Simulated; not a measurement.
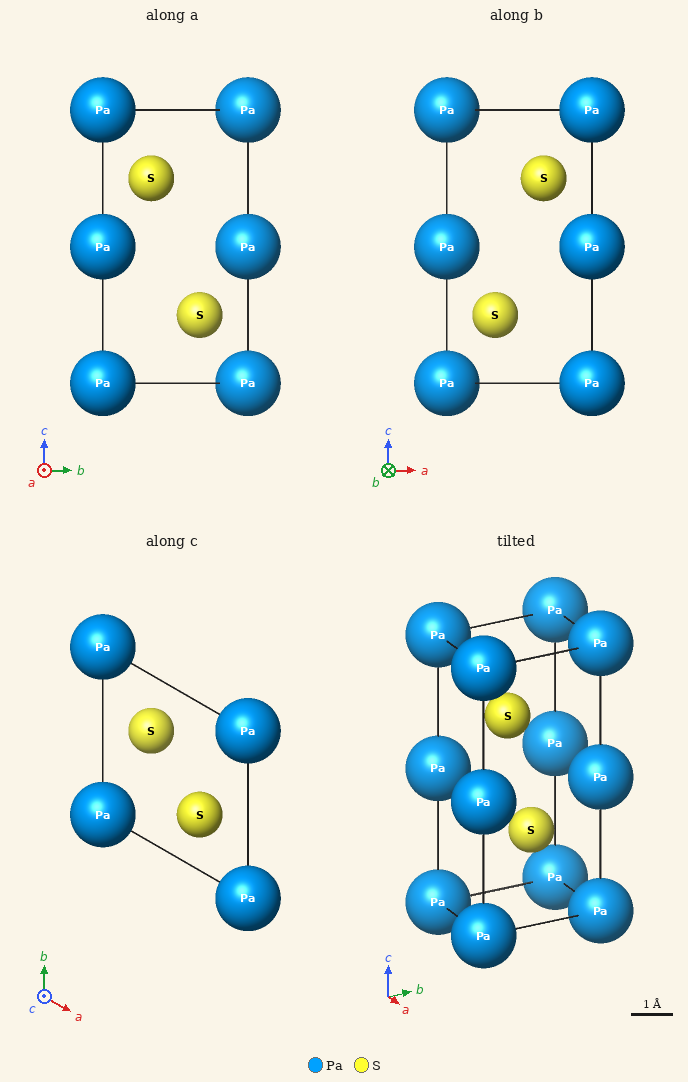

View along the a axis, along the b axis, along the c axis and slightly off an axis, drawn as a spheres-only model. The wireframe shows the conventional unit cell.

Lattice parameters: a = 4.1308 Å, b = 4.1308 Å, c = 6.7359 Å, α = 90.000°, β = 90.000°, γ = 120.000°.

From the views, write a CIF in P1 with every atom of the cell.

```cif
data_structure
_symmetry_space_group_name_H-M 'P 1'
_symmetry_Int_Tables_number 1
_cell_length_a 4.1308
_cell_length_b 4.1308
_cell_length_c 6.7359
_cell_angle_alpha 90.000
_cell_angle_beta 90.000
_cell_angle_gamma 120.000
_cell_volume 99.54
loop_
_atom_site_label
_atom_site_type_symbol
_atom_site_fract_x
_atom_site_fract_y
_atom_site_fract_z
_atom_site_occupancy
Pa1 Pa 0.0000 0.0000 0.0000 1
Pa2 Pa 0.0000 0.0000 0.5000 1
S1 S 0.3333 0.6667 0.2500 1
S2 S 0.6667 0.3333 0.7500 1
```

The structure was taken from a structure type filled with these elements by a generator (whether the compound takes this form wasn't checked). It was relaxed with DFT PBE, scalar-relativistic, plane waves, PAW under a constraint or pressure on the cell, so some stress remains.

At this level of theory the cell isn't at rest (stretched, at -10 GPa), so its distances can differ from those at equilibrium, the more so the softer the solid.

Time and hardware: the PBE fixed-volume relaxation behind this (4 atoms in its input) took 19 s of wall time on 2 threads of Arm Neoverse V1, with a peak memory of 0.47 GiB. Launch command: `dft run input.yaml --threads 2 --pin off --max-ram 3072MiB --backend cpu --events-out ev --progress --plain --runs-dir out`. The host was shared, and the program was a development build.
